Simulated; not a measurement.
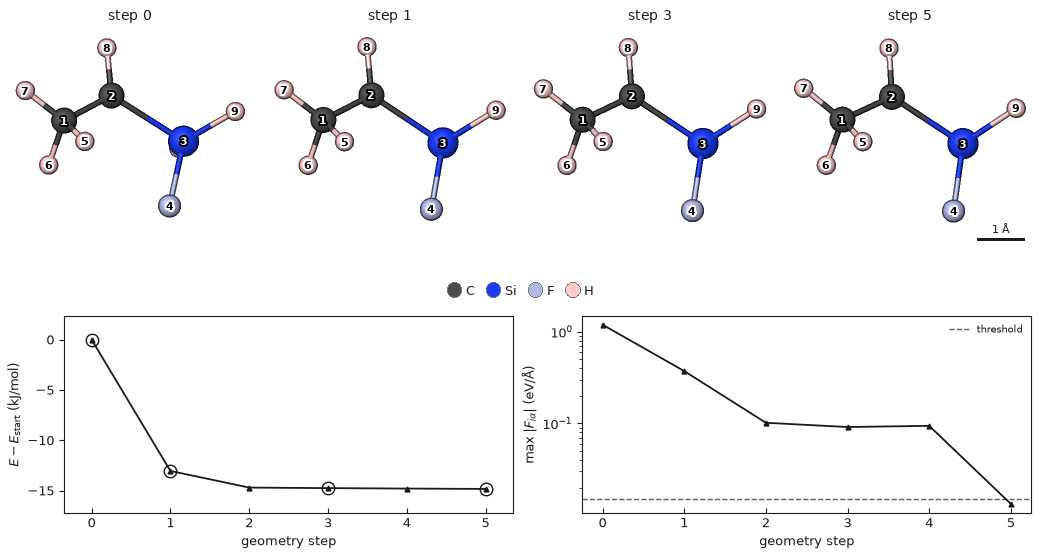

Frames of a relaxation of C₂H₆FSi (charge +1), marked on the history of the run. A ball-and-stick model, seen at a tilt.

The run was meant to prepare an end point of a later path (torsion) calculation, from a guessed geometry; whether the relaxed structure still is that end point isn't judged here.

Level of theory: RKS PBE-D4/def2-SVP. (no spin polarisation; force threshold 0.015 eV/Å; at most 40 steps)

**Describe the path.**

The energy falls by 14.8 kJ/mol in 5 geometry steps. The largest force component goes from 1.2 to 0.013 eV/Å. The largest move after the best rigid fit is that of the F atom, 0.14 Å. By element the largest moves are F 0.14 Å, H 0.09 Å, Si 0.06 Å, C 0.04 Å. Some distances before and after: H–Si 1.450 → 1.500 Å, C–H 1.086 → 1.114 Å, C–H 1.107 → 1.131 Å, F–Si 1.597 → 1.620 Å. Among the angles between lasting bonds that change: H–Si–H 123.7° → 115.7°, C–Si–F 100.0° → 105.3°, F–Si–H 109.5° → 113.2°. From step 0 to 1: the F atom moves most (0.08 Å), energy −13.0 kJ/mol. From step 1 to 3: an H atom moves most (0.04 Å), energy −1.71 kJ/mol. From step 3 to 5: the F atom moves most (0.03 Å), energy −0.08 kJ/mol.

Run time: the PBE-D4/def2-SVP relaxation behind this (10 atoms in its input) took 19 s of wall time on one thread (processor not recorded). The command was `dft run input.yaml --threads 1 --pin off --max-ram 2048MiB --backend cpu --events-out ev --progress --plain --runs-dir out`. The program was a development build.
